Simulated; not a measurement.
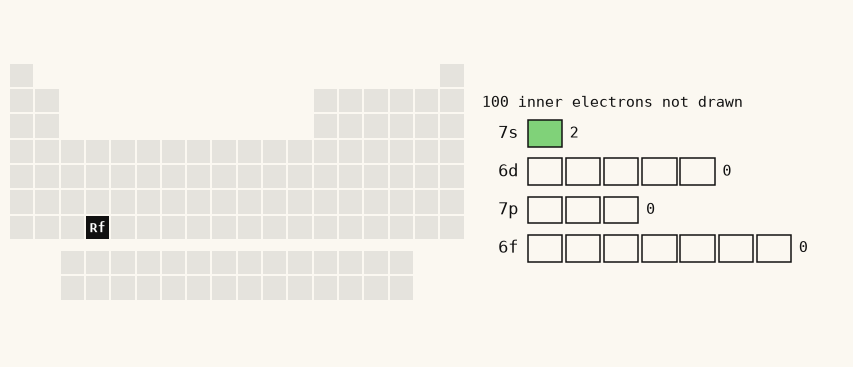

Left, the place of rutherfordium in the periodic table; right, the outer shells as the input fills them: a box for each of the 2l + 1 orbitals, shaded by the share of the shell that is filled, with the electron count at the right.

## Rf²⁺: atomic calculation

System: the rutherfordium ion Rf²⁺ in the configuration [Rn] 5f14 7s2.
Method: scalar-relativistic Kohn-Sham, PBE, spin-unpolarised, spherical densities, finite nucleus (the in-house radial solver).

**The input**
```
Z 104
configuration [Rn] 5f14 7s2 6d0 7p0 6f0
relativity scalar-relativistic
functional pbe,pbe
spin unpolarised
nucleus finite rms 5.9532 fm
c 137.035999084
```

Energies in input and log are in hartree, lengths in bohr (the nuclear radius in fm).

**Log**
```
1s      1   2.0000       -5794.04905422
2s      1   2.0000       -1139.15508503
2p      1   6.0000        -897.81914307
3s      1   2.0000        -299.02611447
3p      1   6.0000        -233.80399164
3d      1  10.0000        -187.72211906
4s      1   2.0000         -81.98660483
4p      1   6.0000         -60.80060600
4d      1  10.0000         -43.23485575
4f      1  14.0000         -25.93773759
5s      1   2.0000         -19.93343196
5p      1   6.0000         -13.05654612
5d      1  10.0000          -6.92134194
5f      1  14.0000          -1.33462128
6s      1   2.0000          -3.52849002
6p      1   6.0000          -1.90745991
7s      1   2.0000          -0.74614480
6d      1   0.0000          -0.67030334
7p      1   0.0000          -0.46778734
6f      1   0.0000          -0.17841859
Etot -38460.17960563895
Ekin 48102.08769571371
Encl -99931.74731230654
Eh 13961.506066677332
Exc -592.0260557234495
err 1.8468757201964392e-08
it 15
```

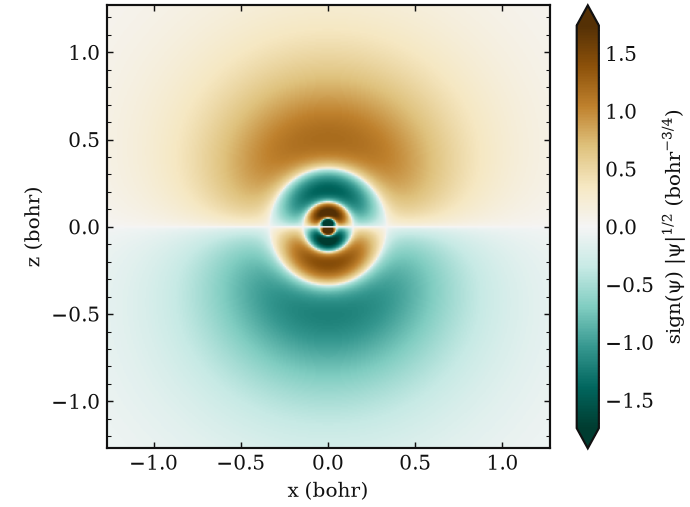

One occupied orbital is shown. In the xz plane through the nucleus, the colour gives the signed square root of ψ. The radial function comes from the spherical calculation and is multiplied by a real spherical harmonic; the overall sign is chosen so that the largest lobe of P(r) is positive; at the scalar-relativistic level it is the large component. It is 5p(z). It has the nodal plane xy and 3 radial nodes, at r = 0.0506, 0.144 and 0.336 bohr. The outermost maximum of P² lies at 0.570 bohr, ⟨r⟩ = 0.600 bohr, 90 % of the charge lies within 0.851 bohr, and the eigenvalue is −355.3 eV, with 6 electrons in the shell.

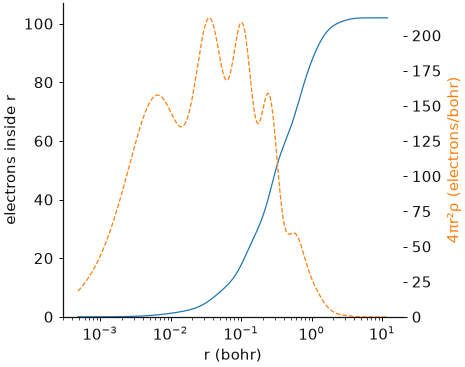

The number of electrons inside radius r (solid) and the radial density 4πr²ρ (dashed). The count levels off at 102 electrons. Half of them lie within 0.315 bohr, 90 % within 1.20 bohr and 99 % within 2.83 bohr. The radial density has minima at 0.0141, 0.0624, 0.174 and 0.476 bohr, where the count stands at 1.8, 10.7, 30.3 and 63.2; these part the shells that the density resolves.

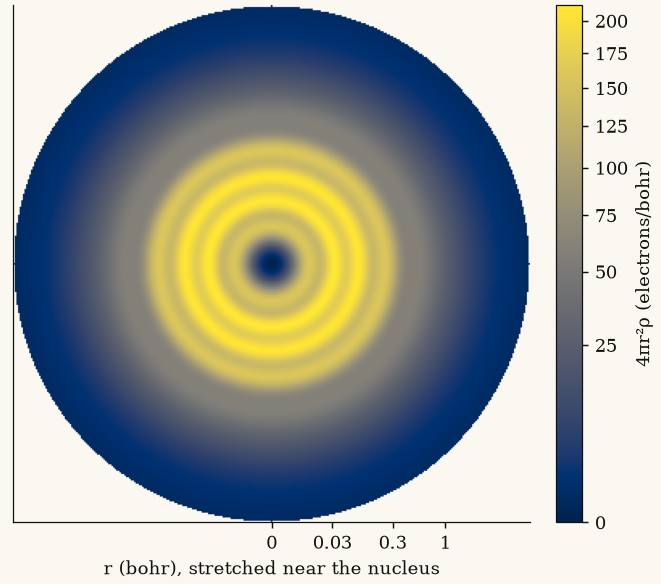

The radial density 4πr²ρ as a disc about the nucleus, with the radius drawn as r to the power 0.3. There are 5 maxima, at r = 0.00649, 0.0351, 0.101, 0.239 and 0.550 bohr, parted by minima at 0.0141, 0.0624, 0.174 and 0.476 bohr, inside which lie 1.8, 10.7, 30.3 and 63.2 electrons. The outermost maximum rises little above the minimum before it. The configuration has 7 principal shells, so not every shell has a maximum of its own.

**Key numbers**

- outcome: converged
- total energy: −38460.1796 hartree
- kinetic energy: 48102.0877 hartree
- electron–nucleus energy: −99931.7473 hartree
- Hartree energy: 13961.5061 hartree
- exchange–correlation energy: −592.026056 hartree
- radius at density 0.001 e/bohr³: 4.25 bohr
- SCF iterations: 15
- hardware: 1 CPU thread, shared host
- wall time: 9.7 s
